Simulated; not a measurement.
**Molecular dynamics of C2H6BrGa (part 1 of 3)**

C2H6BrGa, computed with RKS B3LYP-D4/def2-SVP.

One setting was made poor on purpose. It belongs to a series of runs on one base structure; here: dynamics from the start. Figures and captions count atoms from 1; the log counts them from 0 in places.

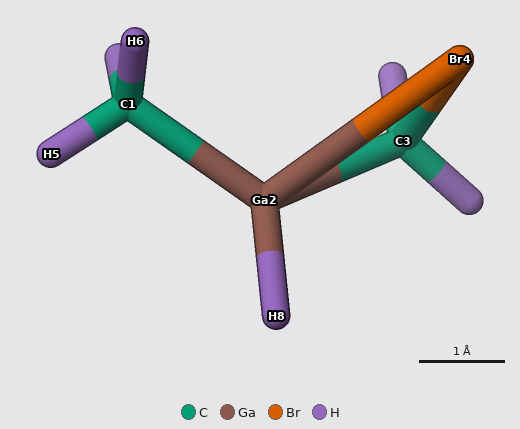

Fig. 1: The starting structure (stick view, seen at a tilt; atoms are numbered from 1 in the order of the input). Sticks mark near contacts.

Input file:
```yaml
crystal:
  periodic: [false, false, false]
  atoms:
    - { symbol: C, position_ang: [0.011256, 1.637866, 0.56045] }
    - { symbol: Ga, position_ang: [-0.791878, -0.077562, -0.001302] }
    - { symbol: C, position_ang: [0.386286, -1.423248, -0.889663] }
    - { symbol: Br, position_ang: [0.992495, -2.266907, 0.828477] }
    - { symbol: H, position_ang: [-0.748991, 2.422949, 0.689379] }
    - { symbol: H, position_ang: [0.515377, 1.494927, 1.530912] }
    - { symbol: H, position_ang: [0.768133, 1.984438, -0.16045] }
    - { symbol: H, position_ang: [-2.269923, -0.521607, 0.294934] }
    - { symbol: H, position_ang: [-0.079798, -2.230868, -1.466141] }
    - { symbol: H, position_ang: [1.299943, -1.071189, -1.383696] }
basis:
  gaussian: { orbitals: def2-SVP }
hamiltonian:
  xc: b3lyp
  dispersion: d4
md:
  timestep: 2.0
  n_steps: 40
  ensemble: nvt_nose_hoover
  temperature: 500.0
  initial_velocities: maxwell_boltzmann
  seed: 92525
scf:
  lower_state_search: "off"
```

Run on 2 threads of Arm Neoverse N1, 16 GiB of memory available, shared host.

Command:
```bash
dft run input.yaml --threads 2 --pin off --max-ram 3072MiB --backend cpu --events-out ev --progress --plain --runs-dir out
```

What the program printed:
```
Engine: dft, aarch64-unknown-linux-gnu
Functional definition: B3LYP
  parameter a0 = 0.2
  parameter ax = 0.72
  parameter ac = 0.81
  exchange = (1 - a0 - ax)*slater_x + ax*b88_x + a0*exact_x
  correlation = (1 - ac)*vwn_rpa_c + ac*lyp_c
these checks for a lower state are left out or cut short: stability, starts, cluster_reference, orbital_swaps, neighbouring_geometries, increment
1321 factors; integrals over basis functions are off by at most 2.8e-4 eV
mean field evaluation 1: about -124571.9529 eV, gradient 6.5e1 eV
mean field evaluation 2: about -124563.0888 eV, gradient 8.4e1 eV
mean field evaluation 4: about -124581.4501 eV, gradient 4.2e0 eV
mean field evaluation 8: about -124581.4984 eV, gradient 3.9e-2 eV
mean field evaluation 16: about -124581.4984 eV, gradient 9.8e-6 eV
mean field -124581.49842405 eV, -4578.2856227112 hartree, gradient 1.8e-6 eV, S^2 0.000000; 0 other end points of the search recorded, 0 dependent functions left out
the calculation of the forces begins
reference -124581.49869243 eV, -4578.2856325739 hartree; 42, 42 occupied and 80, 80 virtual orbitals, 1321 factors
md step     0: t =     0.00 fs  T =   500.0 K  F+E_penalty+E_count = -124581.85250305 eV  E_kin = 0.517040 eV  conserved = -124581.33546305 eV  (15 SCF iters)
these checks for a lower state are left out or cut short: stability, starts, cluster_reference, orbital_swaps, neighbouring_geometries, increment
1321 factors; integrals over basis functions are off by at most 2.9e-4 eV
mean field -124581.34995186 eV, -4578.2801664591 hartree, gradient 1.7e-6 eV, S^2 0.000000; 0 other end points of the search recorded, 0 dependent functions left out
[... from here on the field's lines of each further geometry are left out, up to the last ...]
md step     1: t =     2.00 fs  T =   395.3 K  F+E_penalty+E_count = -124581.70307134 eV  E_kin = 0.408761 eV  conserved = -124581.29431899 eV  (19 SCF iters, 5 dispersion substeps)
md step     2: t =     4.00 fs  T =   362.7 K  F+E_penalty+E_count = -124581.68215083 eV  E_kin = 0.375071 eV  conserved = -124581.30715598 eV  (19 SCF iters, 5 dispersion substeps)
md step     3: t =     6.00 fs  T =   342.7 K  F+E_penalty+E_count = -124581.67245813 eV  E_kin = 0.354369 eV  conserved = -124581.31830760 eV  (19 SCF iters, 5 dispersion substeps)
md step     4: t =     8.00 fs  T =   287.4 K  F+E_penalty+E_count = -124581.58346252 eV  E_kin = 0.297224 eV  conserved = -124581.28666628 eV  (20 SCF iters, 5 dispersion substeps)
md step     5: t =    10.00 fs  T =   339.0 K  F+E_penalty+E_count = -124581.68151271 eV  E_kin = 0.350599 eV  conserved = -124581.33165844 eV  (18 SCF iters, 5 dispersion substeps)
md step     6: t =    12.00 fs  T =   217.5 K  F+E_penalty+E_count = -124581.51328218 eV  E_kin = 0.224948 eV  conserved = -124581.28943683 eV  (19 SCF iters, 5 dispersion substeps)
md step     7: t =    14.00 fs  T =   239.2 K  F+E_penalty+E_count = -124581.54959201 eV  E_kin = 0.247376 eV  conserved = -124581.30371999 eV  (19 SCF iters, 5 dispersion substeps)
md step     8: t =    16.00 fs  T =   304.4 K  F+E_penalty+E_count = -124581.63721399 eV  E_kin = 0.314740 eV  conserved = -124581.32457270 eV  (18 SCF iters, 5 dispersion substeps)
md step     9: t =    18.00 fs  T =   266.6 K  F+E_penalty+E_count = -124581.55896945 eV  E_kin = 0.275646 eV  conserved = -124581.28614328 eV  (19 SCF iters, 5 dispersion substeps)
md step    10: t =    20.00 fs  T =   329.0 K  F+E_penalty+E_count = -124581.66100239 eV  E_kin = 0.340248 eV  conserved = -124581.32444168 eV  (19 SCF iters, 5 dispersion substeps)
md step    11: t =    22.00 fs  T =   274.9 K  F+E_penalty+E_count = -124581.57046273 eV  E_kin = 0.284263 eV  conserved = -124581.29085893 eV  (19 SCF iters, 5 dispersion substeps)
md step    12: t =    24.00 fs  T =   337.8 K  F+E_penalty+E_count = -124581.65076578 eV  E_kin = 0.349326 eV  conserved = -124581.30719999 eV  (18 SCF iters, 5 dispersion substeps)
md step    13: t =    26.00 fs  T =   379.5 K  F+E_penalty+E_count = -124581.71004305 eV  E_kin = 0.392443 eV  conserved = -124581.32475162 eV  (19 SCF iters, 5 dispersion substeps)
md step    14: t =    28.00 fs  T =   292.6 K  F+E_penalty+E_count = -124581.57884131 eV  E_kin = 0.302613 eV  conserved = -124581.28476272 eV  (19 SCF iters, 5 dispersion substeps)
md step    15: t =    30.00 fs  T =   331.3 K  F+E_penalty+E_count = -124581.65165255 eV  E_kin = 0.342638 eV  conserved = -124581.31894296 eV  (20 SCF iters, 5 dispersion substeps)
md step    16: t =    32.00 fs  T =   297.7 K  F+E_penalty+E_count = -124581.59092019 eV  E_kin = 0.307812 eV  conserved = -124581.29453941 eV  (20 SCF iters, 5 dispersion substeps)
md step    17: t =    34.00 fs  T =   342.0 K  F+E_penalty+E_count = -124581.65058227 eV  E_kin = 0.353658 eV  conserved = -124581.30999779 eV  (19 SCF iters, 5 dispersion substeps)
md step    18: t =    36.00 fs  T =   325.4 K  F+E_penalty+E_count = -124581.63954356 eV  E_kin = 0.336532 eV  conserved = -124581.31789938 eV  (18 SCF iters, 5 dispersion substeps)
md step    19: t =    38.00 fs  T =   241.9 K  F+E_penalty+E_count = -124581.51558276 eV  E_kin = 0.250101 eV  conserved = -124581.28200457 eV  (18 SCF iters, 5 dispersion substeps)
md step    20: t =    40.00 fs  T =   316.8 K  F+E_penalty+E_count = -124581.62894215 eV  E_kin = 0.327625 eV  conserved = -124581.31957821 eV  (19 SCF iters, 5 dispersion substeps)
md step    21: t =    42.00 fs  T =   283.8 K  F+E_penalty+E_count = -124581.56929715 eV  E_kin = 0.293449 eV  conserved = -124581.29608392 eV  (20 SCF iters, 5 dispersion substeps)
md step    22: t =    44.00 fs  T =   291.2 K  F+E_penalty+E_count = -124581.58771365 eV  E_kin = 0.301143 eV  conserved = -124581.30881332 eV  (19 SCF iters, 5 dispersion substeps)
md step    23: t =    46.00 fs  T =   245.1 K  F+E_penalty+E_count = -124581.54111941 eV  E_kin = 0.253413 eV  conserved = -124581.31192716 eV  (19 SCF iters, 5 dispersion substeps)
md step    24: t =    48.00 fs  T =   179.3 K  F+E_penalty+E_count = -124581.44507931 eV  E_kin = 0.185372 eV  conserved = -124581.28559486 eV  (18 SCF iters, 5 dispersion substeps)
md step    25: t =    50.00 fs  T =   249.9 K  F+E_penalty+E_count = -124581.55115903 eV  E_kin = 0.258378 eV  conserved = -124581.32048289 eV  (20 SCF iters, 5 dispersion substeps)
md step    26: t =    52.00 fs  T =   176.0 K  F+E_penalty+E_count = -124581.44564118 eV  E_kin = 0.181951 eV  conserved = -124581.29329181 eV  (20 SCF iters, 5 dispersion substeps)
md step    27: t =    54.00 fs  T =   173.2 K  F+E_penalty+E_count = -124581.44588294 eV  E_kin = 0.179067 eV  conserved = -124581.29808240 eV  (18 SCF iters, 5 dispersion substeps)
md step    28: t =    56.00 fs  T =   215.5 K  F+E_penalty+E_count = -124581.49935113 eV  E_kin = 0.222823 eV  conserved = -124581.30976918 eV  (19 SCF iters, 5 dispersion substeps)
md step    29: t =    58.00 fs  T =   232.9 K  F+E_penalty+E_count = -124581.49642664 eV  E_kin = 0.240877 eV  conserved = -124581.29119095 eV  (20 SCF iters, 5 dispersion substeps)
md step    30: t =    60.00 fs  T =   311.2 K  F+E_penalty+E_count = -124581.60066818 eV  E_kin = 0.321852 eV  conserved = -124581.31751242 eV  (19 SCF iters, 5 dispersion substeps)
md step    31: t =    62.00 fs  T =   244.2 K  F+E_penalty+E_count = -124581.50283385 eV  E_kin = 0.252515 eV  conserved = -124581.29224443 eV  (20 SCF iters, 5 dispersion substeps)
md step    32: t =    64.00 fs  T =   263.9 K  F+E_penalty+E_count = -124581.52253657 eV  E_kin = 0.272862 eV  conserved = -124581.29468076 eV  (18 SCF iters, 5 dispersion substeps)
md step    33: t =    66.00 fs  T =   329.6 K  F+E_penalty+E_count = -124581.61093901 eV  E_kin = 0.340806 eV  conserved = -124581.31887623 eV  (18 SCF iters, 5 dispersion substeps)
md step    34: t =    68.00 fs  T =   261.3 K  F+E_penalty+E_count = -124581.50836967 eV  E_kin = 0.270254 eV  conserved = -124581.29069076 eV  (19 SCF iters, 5 dispersion substeps)
md step    35: t =    70.00 fs  T =   239.3 K  F+E_penalty+E_count = -124581.50059489 eV  E_kin = 0.247444 eV  conserved = -124581.30908873 eV  (19 SCF iters, 5 dispersion substeps)
md step    36: t =    72.00 fs  T =   144.6 K  F+E_penalty+E_count = -124581.38185027 eV  E_kin = 0.149491 eV  conserved = -124581.29097058 eV  (20 SCF iters, 5 dispersion substeps)
md step    37: t =    74.00 fs  T =   139.7 K  F+E_penalty+E_count = -124581.37535341 eV  E_kin = 0.144419 eV  conserved = -124581.29161813 eV  (18 SCF iters, 5 dispersion substeps)
md step    38: t =    76.00 fs  T =   189.5 K  F+E_penalty+E_count = -124581.44731326 eV  E_kin = 0.195979 eV  conserved = -124581.31452673 eV  (19 SCF iters, 5 dispersion substeps)
the calculation of the forces begins
reference -124580.97890170 eV, -4578.2665306169 hartree; 42, 42 occupied and 80, 80 virtual orbitals, 1321 factors
md step    39: t =    78.00 fs  T =   127.2 K  F+E_penalty+E_count = -124581.35376231 eV  E_kin = 0.131581 eV  conserved = -124581.28787563 eV  (20 SCF iters, 5 dispersion substeps)
these checks for a lower state are left out or cut short: stability, starts, cluster_reference, orbital_swaps, neighbouring_geometries, increment
1321 factors; integrals over basis functions are off by at most 3.8e-4 eV
mean field -124581.02137673 eV, -4578.2680915455 hartree, gradient 2.5e-6 eV, S^2 0.000000; 0 other end points of the search recorded, 0 dependent functions left out
the calculation of the forces begins
reference -124581.02163909 eV, -4578.2681011872 hartree; 42, 42 occupied and 80, 80 virtual orbitals, 1321 factors
md step    40: t =    80.00 fs  T =   159.3 K  F+E_penalty+E_count = -124581.39704188 eV  E_kin = 0.164683 eV  conserved = -124581.30040905 eV  (19 SCF iters, 5 dispersion substeps)
```

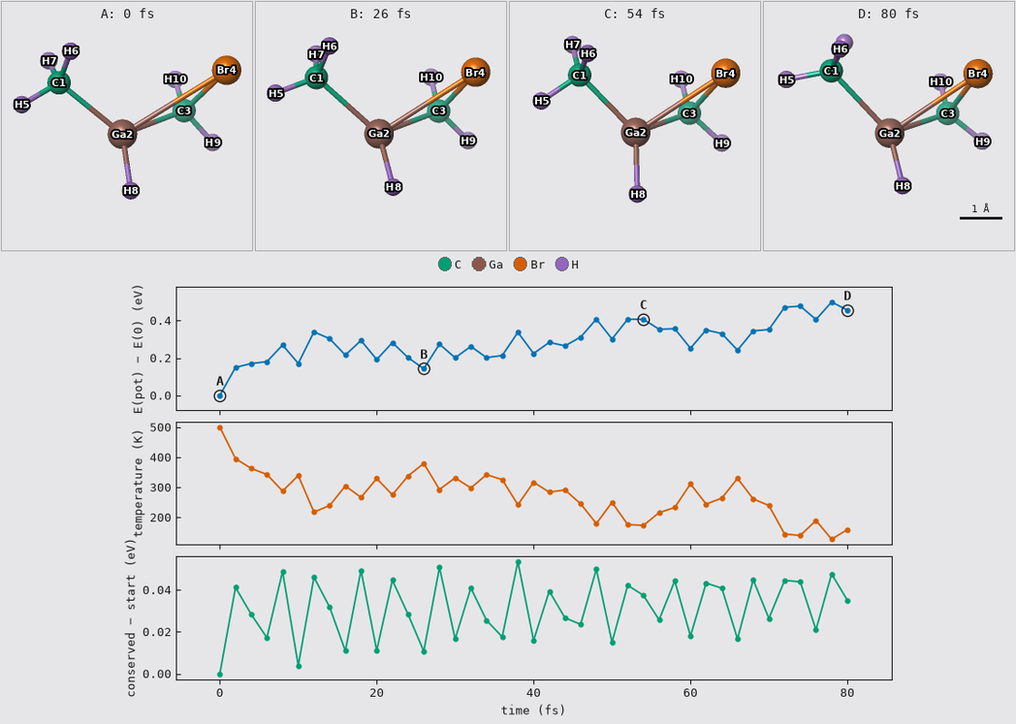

Fig. 2: Frames of the molecular dynamics (ball-and-stick, seen at a tilt) above the curves, on which the letters mark them. The trajectory kept here has 41 frames over 80 fs. The temperature starts at 500 K, ranges from 127 to 500 K and averages 227 K over the second half. The potential energy ends 0.455 eV above its first value. The conserved quantity stays within 0.053 eV. After an unweighted best fit of the last frame on the first, the root-mean-square displacement is 0.34 Å, and H7 has moved furthest (0.55 Å).

```
Total energy: -124581.39730424 eV, -4578.2819066270 hartree
Atom 0 at     0.280164     1.411277     0.741507 Å, force     0.224309    -0.944817    -0.493262 eV/Å
Atom 1 at    -0.749193    -0.242200     0.038978 Å, force     1.596737     1.358287    -0.394782 eV/Å
Atom 2 at     0.415170    -1.499909    -1.115991 Å, force    -1.751518    -0.370196     0.913563 eV/Å
Atom 3 at     0.892180    -2.058613     0.798074 Å, force     0.566289    -0.630596     0.125475 eV/Å
Atom 4 at    -0.061990     2.433770     0.484788 Å, force    -0.192882    -0.383237     0.185275 eV/Å
Atom 5 at     0.484316     1.296424     1.836998 Å, force    -0.251611     0.174901    -0.631958 eV/Å
Atom 6 at     1.235585     1.243350     0.196167 Å, force    -0.067245     0.280583     0.361195 eV/Å
Atom 7 at    -2.091113    -0.792892     0.298055 Å, force    -1.514847    -0.458242     0.289183 eV/Å
Atom 8 at     0.052015    -2.434515    -1.589940 Å, force    -0.051542     0.439886     0.202220 eV/Å
Atom 9 at     1.317031    -1.177521    -1.557809 Å, force     1.442309     0.533431    -0.556909 eV/Å
Dipole moment:     0.078322     0.023948    -0.229309 e Å
Checks for a lower state left out: stability, starts, cluster_reference, orbital_swaps, neighbouring_geometries, increment
```

Trajectory as extended XYZ (Å, eV, eV/Å), 41 frames, from step=0 to step=40:
```
10
Properties=species:S:1:pos:R:3:forces:R:3 step=0 time_fs=0.0 energy=-124581.85250 temperature=500.0
C     0.0113    1.6379    0.5604   -0.0005   0.0037   0.0001
Ga   -0.7919   -0.0776   -0.0013    0.0023  -0.0015  -0.0040
C     0.3863   -1.4232   -0.8897   -0.0001  -0.0042   0.0007
Br    0.9925   -2.2669    0.8285    0.0015  -0.0008   0.0054
H    -0.7490    2.4229    0.6894   -0.0005   0.0017   0.0002
H     0.5154    1.4949    1.5309    0.0009  -0.0008   0.0023
H     0.7681    1.9844   -0.1604    0.0005  -0.0019  -0.0004
H    -2.2699   -0.5216    0.2949   -0.0017  -0.0007   0.0010
H    -0.0798   -2.2309   -1.4661   -0.0010   0.0011  -0.0032
H     1.2999   -1.0712   -1.3837   -0.0014   0.0033  -0.0021
10
Properties=species:S:1:pos:R:3:forces:R:3 step=1 time_fs=2.0 energy=-124581.70307 temperature=395.3
C     0.0373    1.6376    0.5640   -2.0716   0.5961  -0.4400
Ga   -0.7929   -0.0844    0.0008   -0.3595  -0.1382   0.0731
C     0.4003   -1.4224   -0.8949   -0.5897  -1.1704  -1.0412
Br    0.9880   -2.2596    0.8270    0.0746   0.0034   0.0504
H    -0.7723    2.4300    0.6985    0.8855  -0.7397  -0.1705
H     0.5106    1.5066    1.5094    0.5111  -0.2367   1.2741
H     0.7960    2.0042   -0.1102    0.4036   0.1971  -0.6489
H    -2.3132   -0.6019    0.3070    0.7301   0.3239  -0.1273
H    -0.0988   -2.2775   -1.4850    0.6764   1.2106   0.7904
H     1.3173   -1.0977   -1.4241   -0.2605  -0.0460   0.2400
10
Properties=species:S:1:pos:R:3:forces:R:3 step=2 time_fs=4.0 energy=-124581.68215 temperature=362.7
C     0.0566    1.6393    0.5661   -1.4533   0.3463   0.0312
Ga   -0.7942   -0.0914    0.0029   -0.3180  -0.2174   0.0620
C     0.4124   -1.4253   -0.9036   -0.6634  -1.0334  -0.9605
Br    0.9835   -2.2522    0.8256    0.1309  -0.0028   0.0817
H    -0.7618    2.4087    0.7012    0.7623  -0.4798  -0.1565
H     0.5254    1.5092    1.5366    0.1358  -0.1942   0.6093
H     0.8394    2.0315   -0.0848    0.0478  -0.0071  -0.4680
H    -2.3286   -0.6699    0.3142    1.0321   0.5270  -0.1742
H    -0.0919   -2.2778   -1.4736    0.5494   1.0272   0.6478
H     1.3247   -1.1259   -1.4553   -0.2235   0.0341   0.3274
```

Timing: the B3LYP-D4/def2-SVP dynamics run behind this (10 atoms in its input) took 3.6 min (wall time) on 2 threads of Arm Neoverse N1. The machine was shared with other jobs. The program was a development build.
